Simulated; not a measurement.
```yaml
crystal:
  periodic: [false, false, false]
  atoms:
    - {symbol: N, position_ang: [-1.214695, -0.525303, -0.253837]}
    - {symbol: Si, position_ang: [0.207019, 0.163245, -0.280378]}
    - {symbol: O, position_ang: [1.208509, 0.300823, 1.227042]}
    - {symbol: H, position_ang: [-1.819342, -0.633574, -1.052647]}
    - {symbol: H, position_ang: [0.656134, 0.677305, -1.591244]}
    - {symbol: H, position_ang: [0.808199, -0.071877, 2.018654]}
basis:
  gaussian: {orbitals: def2-TZVPP}
hamiltonian: {xc: pbe0, dispersion: d4}
output: {forces: true, orbitals: {seedname: orbitals}}
```

Geometry: moved along internal coordinates away from the minimum.

Work out the structure from the coordinates.

It has 6 atoms: 3 hydrogen, 1 nitrogen, 1 oxygen and 1 silicon (H₃NOSi). As SMILES it reads `[H]/N=[SiH]/O`. It has no ring. Among its groups: Si–H bond, Si–O bond. All atoms lie on one plane. Coordination: 1 N bent; 1 Si trigonal planar; 1 O bent.

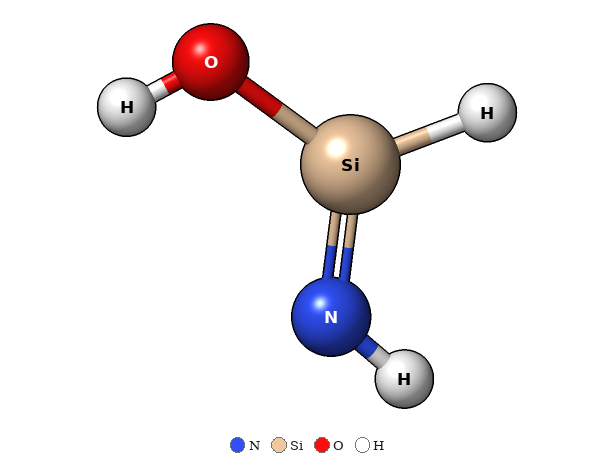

Figure made from data computed with an electronic-structure code.

Run time: the PBE0-D4/def2-TZVPP run behind this (6 atoms in its input) took 2.2 s (wall time) on 2 threads (processor not recorded). The program was a development build.
